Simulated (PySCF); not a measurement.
# Run report: C2H8AlBrS, NMR shielding calculation

System: C2H8AlBrS.
Method: GIAO PBE0/pcSseg-1 NMR shielding, non-relativistic, gas phase (PySCF 2.14.0).

The geometry comes from this level: GFN2-xTB, MD frame at 250 fs, 600 K. It belongs to a series of runs on one base structure; here: MD frame at 250 fs, 600 K. Figures and captions count atoms from 1; the log counts them from 0 in places.

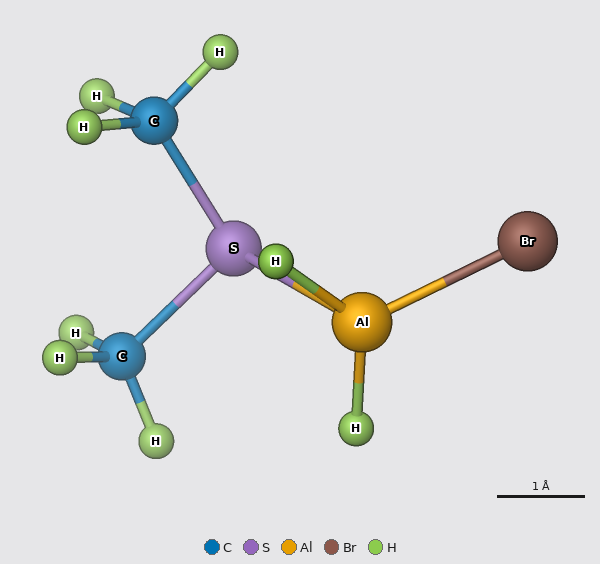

Fig. 1: The structure (ball-and-stick view, seen at a tilt). Sticks mark near contacts.

### Input file
```
{"job": {"kind": "nmr", "xc": "PBE0", "basis": "pcSseg-1", "pop": false}, "charge": 0, "multiplicity": 1}
C     -1.617400    -1.376800    -0.424200
S     -0.717400     0.202500    -0.729800
C     -1.742400     1.467400     0.065900
Al     1.671600     0.073900     0.400300
Br     3.061200     1.458600    -0.465700
H     -2.561800    -1.397800    -1.043400
H     -1.060400    -2.248000    -0.734000
H     -1.888600    -1.445200     0.603300
H     -2.798900     1.424300    -0.477700
H     -2.081300     1.319200     1.124100
H     -1.267000     2.439000    -0.204700
H      1.668500    -1.237000    -0.169900
H      0.973900     0.636300     1.591800
```

The first line tells a small driver script what to run in PySCF; the rest is the geometry in Å.

Command:
```bash
OMP_NUM_THREADS=1 python <driver script> task.json out
```

### What the program printed
```
coarse grid: 50136 points
cycle   1  E = -3294.8437003325  dE = -1.088e+00  |g| = 6.928e-01  |ddm| = 3.154e+00
cycle   2  E = -3294.8598807409  dE = -1.618e-02  |g| = 3.014e-01  |ddm| = 4.696e-01
cycle   3  E = -3294.8659171116  dE = -6.036e-03  |g| = 7.986e-02  |ddm| = 1.618e-01
cycle   4  E = -3294.8669411200  dE = -1.024e-03  |g| = 2.389e-02  |ddm| = 7.286e-02
cycle   5  E = -3294.8670884279  dE = -1.473e-04  |g| = 2.776e-03  |ddm| = 2.220e-02
cycle   6  E = -3294.8670898459  dE = -1.418e-06  |g| = 7.567e-04  |ddm| = 3.932e-03
final grid: 102104 points
cycle   7  E = -3294.8670752882  dE = -2.373e-08  |g| = 8.916e-04  |ddm| = 2.327e-03
cycle   8  E = -3294.8670752273  dE =  6.092e-08  |g| = 1.064e-03  |ddm| = 1.992e-03
cycle   9  E = -3294.8670754455  dE = -2.182e-07  |g| = 7.654e-05  |ddm| = 1.022e-03
cycle  10  E = -3294.8670754470  dE = -1.477e-09  |g| = 1.302e-05  |ddm| = 8.162e-05
cycle  11  E = -3294.8670754470  dE = -4.047e-11  |g| = 1.546e-06  |ddm| = 1.396e-05
```

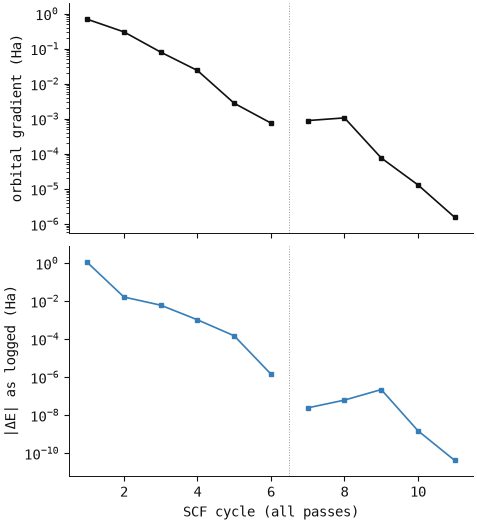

Fig. 2: Convergence of the self-consistent field: orbital gradient and size of the energy change against the SCF cycle. The dotted line marks the change from a coarse to the final integration grid. The first 6 cycles use a coarse grid, the final grid takes over at cycle 7, and the field converges after 11 cycles in all.

```
converged SCF energy = -3294.8670754470

GIAO shielding tensors (ppm)
atom      isotropic    diamagn.    paramagn.     s11        s22        s33       span
  0 C      162.319     249.750     -87.431    138.899    157.156    190.901     52.002
  1 S      541.232    1058.763    -517.531    402.732    528.687    692.277    289.545
  2 C      156.575     248.514     -91.939    140.595    146.445    182.685     42.090
  3 Al     380.648     796.106    -415.458    355.726    376.242    409.976     54.250
  4 Br    2758.352    3124.684    -366.333   2494.977   2797.136   2982.941    487.964
  5 H       28.586      27.891       0.694     23.498     25.981     36.277     12.779
  6 H       29.626      30.242      -0.616     24.490     27.093     37.294     12.804
  7 H       30.210      31.272      -1.062     25.295     27.906     37.429     12.134
  8 H       27.331      26.185       1.146     22.122     25.185     34.687     12.565
  9 H       28.485      28.820      -0.335     24.542     25.932     34.981     10.439
 10 H       28.417      28.261       0.157     23.019     26.066     36.168     13.149
 11 H       28.250      31.616      -3.367     22.950     28.216     33.583     10.633
 12 H       27.437      30.735      -3.298     22.441     27.545     32.326      9.885
```

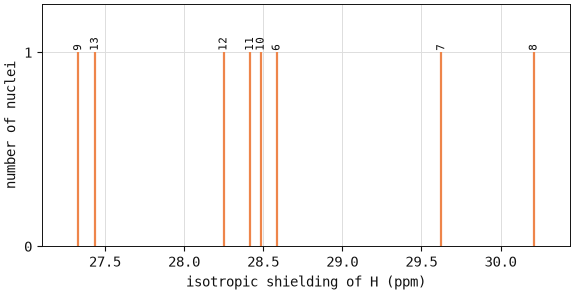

Fig. 3: Isotropic shieldings of the hydrogen nuclei in this fixed geometry, labelled by atom number; shielding grows to the right, so chemical shift grows to the left. The least shielded is H9 (27.3 ppm), the most shielded H8 (30.2 ppm).

### Summary

| quantity | value |
| --- | --- |
| outcome | converged |
| total energy | −3294.867075 hartree |
| HOMO | −7.27 eV |
| LUMO | −0.06 eV |
| dipole moment | 5.23 D |
| isotropic shielding, C | 156.6 to 162.3 ppm |
| isotropic shielding, S | 541.2 ppm |
| isotropic shielding, Al | 380.6 ppm |
| isotropic shielding, Br | 2758.4 ppm |
| isotropic shielding, H | 27.3 to 30.2 ppm |
| hardware | 1 CPU thread, shared host |
| wall time | 48 s |
| peak memory | 0.79 GiB |

Spin–orbit coupling is left out, which matters for the heavy atoms.

Hardware: one thread of Intel Xeon at 2.5 GHz. The machine was shared with other jobs.
